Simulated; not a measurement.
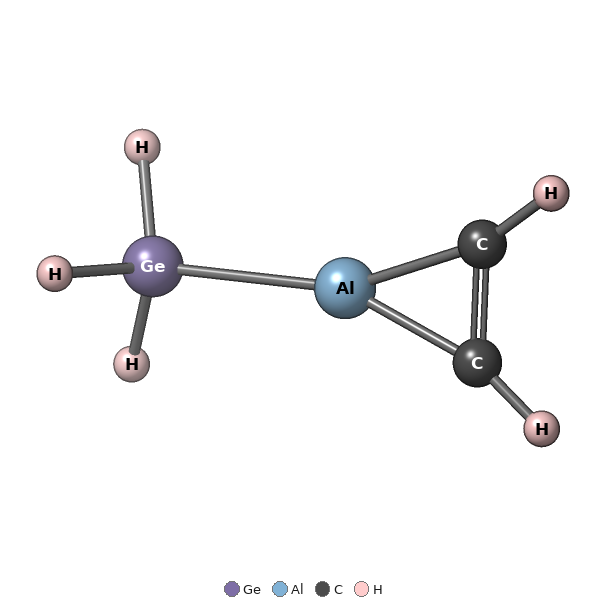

The picture shows the input geometry.

Input file:

```yaml
crystal:
  periodic: [false, false, false]
  atoms:
    - {symbol: Ge, position_ang: [-0.392553, 1.586664, -1.375958]}
    - {symbol: Al, position_ang: [0.064839, -0.249500, 0.188170]}
    - {symbol: C, position_ang: [-0.264589, -1.538828, 1.486436]}
    - {symbol: C, position_ang: [1.047966, -1.523310, 1.119583]}
    - {symbol: H, position_ang: [0.551751, 1.536101, -2.587975]}
    - {symbol: H, position_ang: [-0.184299, 2.935641, -0.666169]}
    - {symbol: H, position_ang: [-1.840836, 1.537427, -1.889015]}
    - {symbol: H, position_ang: [-0.751551, -2.180668, 2.218572]}
    - {symbol: H, position_ang: [1.857873, -2.149826, 1.489257]}
basis:
  gaussian: {orbitals: "6-31G*"}
hamiltonian: {xc: {name: PBE}}
md: {timestep: 0.5 fs, n_steps: 50, ensemble: nvt_nose_hoover, temperature: 1500, initial_velocities: maxwell_boltzmann, seed: 880}
```

It was started with:

```sh
dft run in.yaml --threads 2 --pin off --events-out ev --progress --plain --max-ram 4352MiB
```

Output (its end):

```
mean field -65244.74756151 eV, -2397.7002484072 hartree, gradient 1.7e-5 eV, S^2 0.000000; 1 other end points of the search recorded, 0 dependent functions left out
the calculation of the forces begins
reference -65244.74760662 eV, -2397.7002500650 hartree; 31, 31 occupied and 63, 63 virtual orbitals, 1113 factors
md step    50: t =    25.00 fs  T =  1177.2 K  F+E_penalty+E_count = -65244.74756151 eV  E_kin = 1.065181 eV  conserved = -65243.70327238 eV  (29 SCF iters)
Total energy: -65244.74760662 eV, -2397.7002500650 hartree
Atom 0 at    -0.370871     1.584038    -1.364589 Å, force    -0.571360     1.042847    -0.517073 eV/Å
Atom 1 at    -0.062233    -0.261021     0.157595 Å, force    -0.258794    -0.590433     0.574440 eV/Å
Atom 2 at    -0.169691    -1.529931     1.586211 Å, force    -1.310093    -0.259441     0.173653 eV/Å
Atom 3 at     1.061010    -1.506876     1.017678 Å, force     1.863712     0.094683     0.465674 eV/Å
Atom 4 at     0.896276     1.361142    -2.301163 Å, force    -0.257057     0.576585     0.285025 eV/Å
Atom 5 at    -0.534824     3.017533    -0.535657 Å, force     0.454030    -1.095931    -0.768970 eV/Å
Atom 6 at    -1.604061     1.590376    -2.397632 Å, force     0.487156    -0.146149     0.591968 eV/Å
Atom 7 at    -0.599642    -2.141875     2.421479 Å, force     0.392770     0.389328    -0.327581 eV/Å
Atom 8 at     2.028083    -1.952771     1.402216 Å, force    -0.800364    -0.011489    -0.477137 eV/Å
Dipole moment:    -0.030552     0.101335    -0.056022 e Å
```

Self-consistency was reached.

Timing: the calculation behind this (9 atoms in its input) took 92 s on 2 threads of Arm Neoverse V1. The host was shared, and the program was a development build.
